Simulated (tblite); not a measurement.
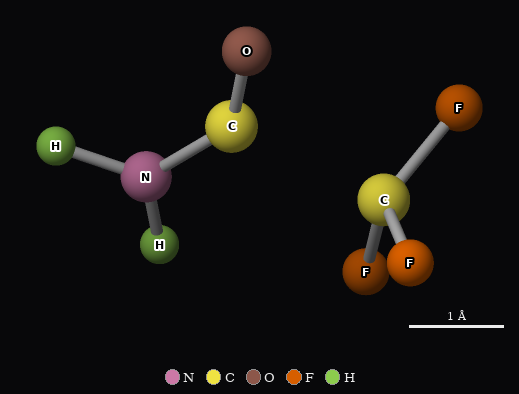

*The structure as given in the input (ball-and-stick view, seen at a tilt).*

Bond lengths as drawn: C–F 1.29 to 1.30 Å, C–N 1.29 Å, C–O 1.17 Å and H–N 1.02 Å.

**Frequency calculation, with input and output: C$_{2}$H$_{2}$F$_{3}$NO (charge +1)**

The run: frequency calculation of C$_{2}$H$_{2}$F$_{3}$NO, charge +1, multiplicity 2, SMILES FC(F)=[F+].N[C]=O. Method and program: GFN2-xTB harmonic vibrations, gas phase (tblite 0.8.0).

Input:
```
{"job": {"kind": "ir", "xc": "GFN2-xTB", "basis": "xTB"}, "charge": 1, "multiplicity": 2}
N      1.348147    -0.373237    -0.065776
C      0.509984     0.501867     0.372031
O      0.445697     1.500910     0.975348
C     -1.192771     0.026306    -0.152299
F     -1.100780    -1.164461    -0.677426
F     -1.519543     0.928982    -1.021067
F     -1.900360     0.045421     0.927980
H      2.341104    -0.231075     0.137586
H      1.119627    -1.209993    -0.595610
```

The first line tells a small driver script what to run in tblite; the rest is the geometry in Å.

Hardware: 1 CPU thread, shared host.

Launch command:
```bash
OMP_NUM_THREADS=1 python <driver script> task.json out
```

The program's output:
```
mode    cm-1     km/mol
  1      18.2     11.18
  2     195.3      1.37
  3     210.9      4.54
  4     255.3      7.04
  5     318.6     13.49
  6     393.9      0.05
  7     456.5     12.04
  8     462.2     23.77
  9     486.1      4.36
 10     596.8    202.67
 11     601.9     92.61
 12     641.6    138.45
 13     974.8     58.49
 14     999.3    114.85
 15    1229.4    186.25
 16    1241.6    123.53
 17    1273.0    332.18
 18    1391.7    154.15
 19    2022.0    492.06
 20    3254.1    283.87
 21    3351.5    178.40
ZPE 121.866  H(298)-E 143.703  G(298)-E 37.204 kJ/mol  S 357.20 J/(mol K)
```

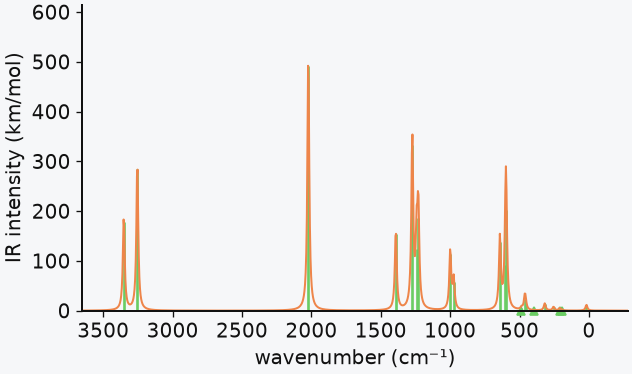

*Harmonic infrared spectrum, unscaled: sticks (degenerate modes added up, dark ones marked on the axis) with a Lorentzian envelope of 16 cm⁻¹ full width, scaled to the tallest stick.*

21 modes from 18 to 3352 cm⁻¹, none imaginary. The strongest line is at 2022 cm⁻¹ (492 km/mol).

Key numbers:

- outcome: converged
- total energy: −705.0853 eV
- zero-point energy: 29.1270 kcal/mol
- peak memory: 0.4 GiB

Cost: the GFN2-xTB harmonic vibrations run behind this (9 atoms in its input) took 0.19 s of wall time on one thread of Arm Neoverse V1. The machine was shared with other jobs, which can slow a run.
